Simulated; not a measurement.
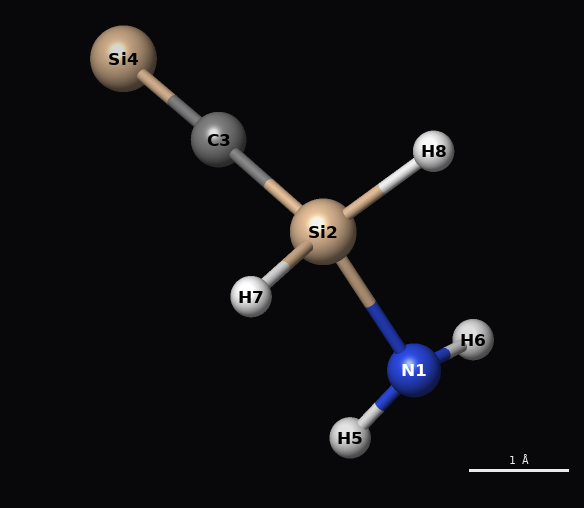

Orthographic view with a scale bar. Charge −1, singlet. The geometry was computed by an optimisation with PBE-D4/def2-SVPD. No frequency run is at hand to confirm it as a minimum.

Reconstruct the coordinates (Å) as seen: x to the right, y up, z towards the viewer, origin at the mean of the atomic positions.

```xyz
8
CH4NSi2
N    0.92  -1.18  -0.09
Si   0.00   0.22   0.60
C   -1.06   1.15  -0.52
Si  -2.02   1.97  -1.62
H    0.27  -1.87  -0.51
H    1.51  -0.87  -0.87
H   -0.73  -0.44   1.76
H    1.11   1.03   1.24
```

Cost: the calculation behind this (8 atoms in its input) took 20 s on 2 threads of Arm Neoverse V2. The host was shared with other jobs. The program was a development build.
